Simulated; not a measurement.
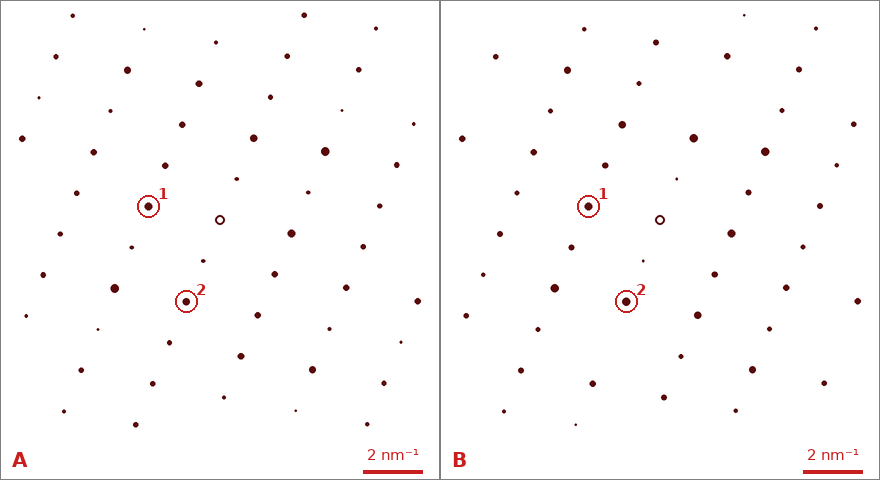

Kinematic electron diffraction patterns (300 kV, B = 0.5 Å², same scale) along [100] of the run's own cell, for the start and the end of one relaxation of Li5Sb2 with DFT, PAW plane waves, r2scan. k mesh 6×6×6. The start is a generated model structure, and the relaxation ends in the nearest stationary point of its symmetry, not necessarily the ground state. Spot 1 is 0 -1 0 and spot 2 is 0 0 -2 in both.

Start structure:

```
CELL_PARAMETERS angstrom
2.38254 4.12668 0.00000
-2.38254 4.12668 0.00000
0.00000 -2.75112 6.64497
ATOMIC_POSITIONS crystal
Sb 0.07270 0.07270 0.21810
Sb 0.92730 0.92730 0.78190
Li 0.50000 0.50000 0.50000
Li 0.21000 0.21000 0.63000
Li 0.79000 0.79000 0.37000
Li 0.35200 0.35200 0.05600
Li 0.64800 0.64800 0.94400
```

Which pattern belongs to the start structure, and which to the relaxed one?

A is the start: its cell gives d(1) = 4.041 Å, d(2) = 3.322 Å and an angle of 78.3°. The spot positions hardly differ, so the intensities decide: those computed from the start structure match A, and B is the relaxed structure.

Name reflections whose intensity changes strongly on relaxation.

0 0 3 fades out of sight; 0 1 -4 goes from 2.5 to 22 % of the strongest spot; 0 1 3 goes from 0.45 to 8.2 % of the strongest spot; 0 1 1 goes from 4.8 to 21 % of the strongest spot.

What did the relaxation do to the structure and the energy?

The cell was held fixed; with the mean shift removed, the atoms moved by up to 0.20 Å relative to the cell; the space group stayed R-3m (No. 166); the free energy fell by 54 meV an atom.

Run time: the run behind this (7 atoms in its input) took 56 s of wall time on 2 threads (processor not recorded). The command was `dft run input.yaml --threads 2 --pin off --max-ram 3584MiB --backend cpu --events-out ev --progress --plain --runs-dir out`. The program was a development build.
